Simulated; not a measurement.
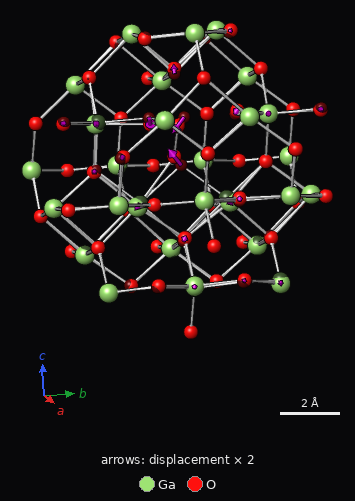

A relaxation of a defect cell of composition Ga₄₇O₇₃ (cell charge +1). The starting structure is drawn faded, the final one solid; purple arrows show the displacements, 2 times their true length.

The picture is a ball-and-stick view of the atoms within 5.8 Å of the atom that moves most (axes of the cell of the calculation (origin shifted)), seen slightly off an axis.

All numbers below come from DFT, PBEsol, PAW, plane waves. Set-up: plane-wave cutoff 420 eV; k-point mesh 1 × 1 × 1; mesh shifted by (0.25, 0.25, 0.25); collinear spin; atoms relaxed in a fixed cell; force threshold 0.03 eV/Å; at most 80 steps.

### What happened in the run?

Over 12 geometry steps the energy falls by 3.076 eV per cell of the calculation. The largest force component goes from 1.9 to 0.029 eV/Å. The atom that moves furthest is an O atom (0.43 Å along [1 −2 2]). By element the largest moves are O 0.43 Å, Ga 0.18 Å. The cell doesn't change. Among the contacts that change: Ga–O 1.949 → 2.518 Å, O–O 1.865 → 1.307 Å, O–O 1.826 → 2.274 Å, O–O 1.835 → 1.417 Å. New bonds form, among them: O–O (1.83 → 1.42 Å), O–O (1.87 → 1.31 Å). Bond angles that change, for instance: Ga–O–Ga 95.6° → 109.8°, O–Ga–O 101.5° → 88.4°, O–Ga–O 94.0° → 85.9°. The program noted that the starting moments weren't kept. The run may lie on a higher electronic state than the lowest, so the end point isn't shown to be the ground-state structure. Cost: 46 s on 1 × NVIDIA GB200 with 8 threads of Arm Neoverse-V2, peak memory 2.3 GiB.

Limits of the set-up: the cell is charged, on a uniform background, and energies carry no finite-size correction.
